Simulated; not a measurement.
# WSe: what a guessed cell relaxes into

The task: take a trial cell of WSe to zero force and stress.

Method: DFT PBE, scalar-relativistic, plane waves, PAW.

2 further runs of the same task are left out: 1 that didn't finish, 1 set aside as unsound or not needed.

**1. The structure to begin with**

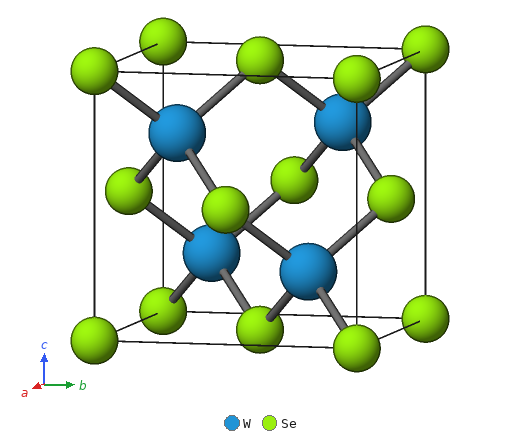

The starting structure, seen slightly off an axis (tungsten blue, selenium green). Atoms on the faces are drawn again on the opposite ones. The cell drawn here is the conventional one.

As a file:

```
W Se
1.0
     0.00000    3.00338    3.00338
     3.00338    0.00000    3.00338
     3.00338    3.00338    0.00000
W Se
1 1
Cartesian
  4.5051 4.5051 4.5051
  0.0000 0.0000 0.0000
```

A structure generator made this guess: ordered vacancies on the cation sites of antifluorite (F-43m, No. 216). The dimensions are guesses.

**2. The guess as it stands, on a coarse mesh**

Contents of input.yaml:

```yaml
crystal:
  lattice:
    - [0.0, 3.0033761, 3.0033761]
    - [3.0033761, 0.0, 3.0033761]
    - [3.0033761, 3.0033761, 0.0]
  atoms:
    - { symbol: W, position: [0.75, 0.75, 0.75] }
    - { symbol: Se, position: [0.0, 0.0, 0.0] }
basis:
  ecutwfc: 420
kpoints:
  mp_grid: { grid: [6, 6, 6] }
hamiltonian:
  xc: pbe
scf:
  occupations: { method: gaussian, width: 0.1 }
  lower_state_search: "off"
output:
  forces: true
  stress: true
  eigenvalues: true
```

On the command line:

```bash
$ dft run input.yaml --threads 1 --pin off --max-ram 2048MiB --backend cpu --events-out ev --progress --plain --runs-dir out
```

Log, cut to the lines that bear on the results:

```text
[...]
SCF converged after 6 iterations
Free energy (F): -15851.366412 eV
[...]
E sigma→0 (E₀):  -15851.356193 eV
Entropy (-TS):   -0.020438 eV (-10.219 meV/atom)
Fermi energy:    9.813387 eV
[...]
--- Forces (eV/Å), atoms counted from 1 ---
  atom   1  W      0.00000000     0.00000000     0.00000000
  atom   2  Se    -0.00000000     0.00000000     0.00000000
[...]
--- Stress (GPa, compression-positive) ---
      -14.777449       0.000000       0.000000
        0.000000     -14.777449      -0.000000
        0.000000      -0.000000     -14.777449
  P = ⅓ Tr σ = -14.7774 GPa (-147.774 kbar)
--- Band table (eV; the first three rows and the last of 16) ---
  k-point 0: bands = ["-64.3313", "-39.0165", "-39.0165", "-39.0165", "-39.0103", "-39.0103", "-28.5726", "-28.5726", "-28.5726", "-4.6746", "5.2811", "5.2811", "5.2811", "9.4884", "9.4884", "9.7443", "13.4959", "13.4959", "13.4959"]
[...]
```

It took 1.7 s on 1 thread of Arm Neoverse V1, shared host; peak memory 0.29 GiB.

Read-out: pressure -14.8 GPa, largest force 0.00 eV/Å, gap on this mesh none (metal). A cheap, loose relaxation comes first.

(Part 1 of 4 ends here.)
